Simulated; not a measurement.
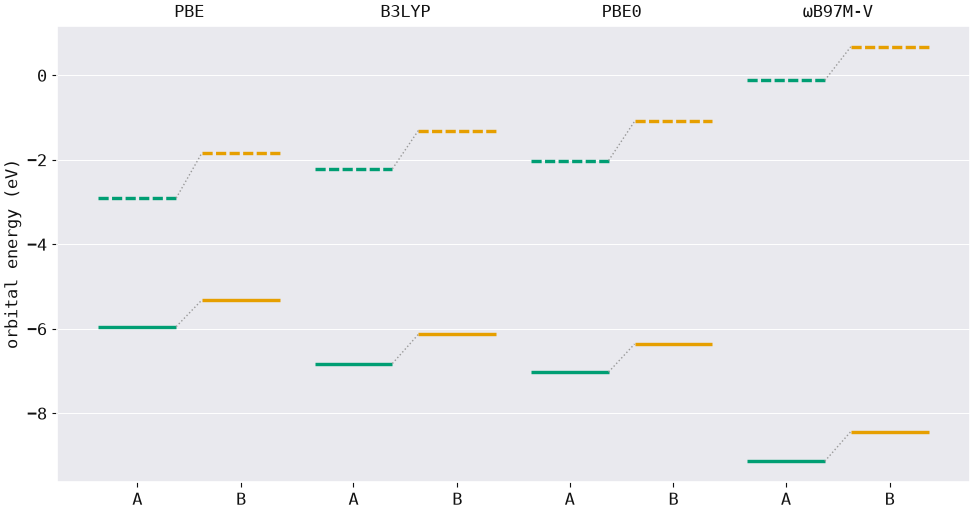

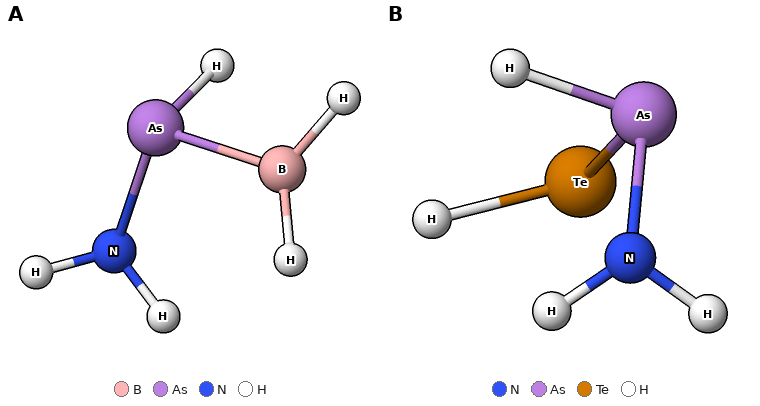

One change: A, BAsNH₅ (SMILES B[AsH]N), becomes B, AsNH₄Te (SMILES N[AsH][TeH]). BH₂ on As is replaced by TeH. HOMO (solid) and LUMO (dashed) computed in def2-TZVPP at PBE0-D4/def2-TZVP geometries, both minima by their frequencies, gas phase. Empty levels above zero depend strongly on the basis.

What does the change do to HOMO and LUMO?

Answer. PBE: the HOMO rises by 0.64 eV, the LUMO rises by 1.08 eV, and the separation goes from 3.04 to 3.48 eV. B3LYP: the HOMO rises by 0.69 eV, the LUMO rises by 0.91 eV, and the separation goes from 4.61 to 4.83 eV. PBE0: the HOMO rises by 0.66 eV, the LUMO rises by 0.93 eV, and the separation goes from 5.01 to 5.27 eV. ωB97M-V: the HOMO rises by 0.70 eV, the LUMO rises by 0.79 eV, and the separation goes from 9.02 to 9.11 eV.

Do the functionals agree on the effect?

Answer. They agree on the direction for both levels; the HOMO shift lies between 0.64 and 0.70 eV and the LUMO shift between 0.79 and 1.08 eV, while the separations themselves differ by up to 6.0 eV between functionals.

Caveats: core potentials past krypton; spin-orbit coupling is left out, and with Te it can shift these values.
